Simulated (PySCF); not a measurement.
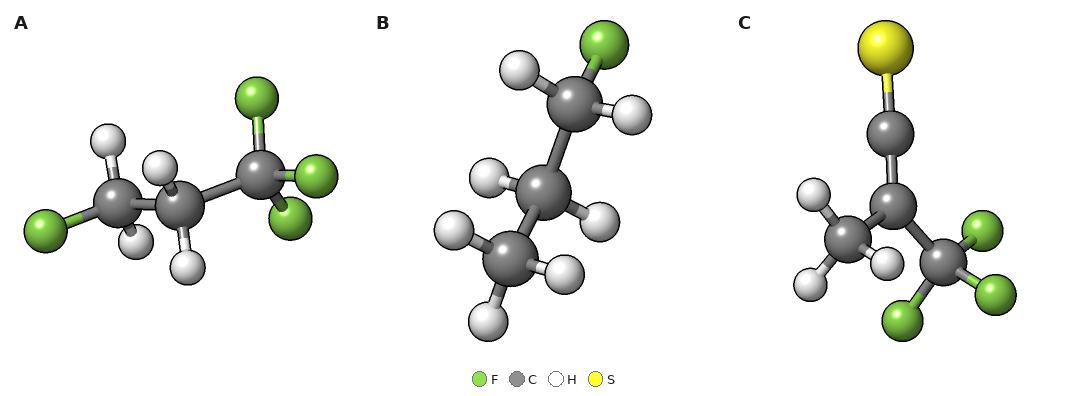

(Drawn from a calculation with PySCF.)

Q: Match each picture to its SMILES.
(1) CCCF
(2) CC(=C=S)C(F)(F)F
(3) FCCC(F)(F)F

A: A is (3), B is (1), C is (2).

Cost: 3 timed runs behind this (inputs of 11 atoms) needed 12 to 40 s of wall time each, on one thread (processor not recorded).
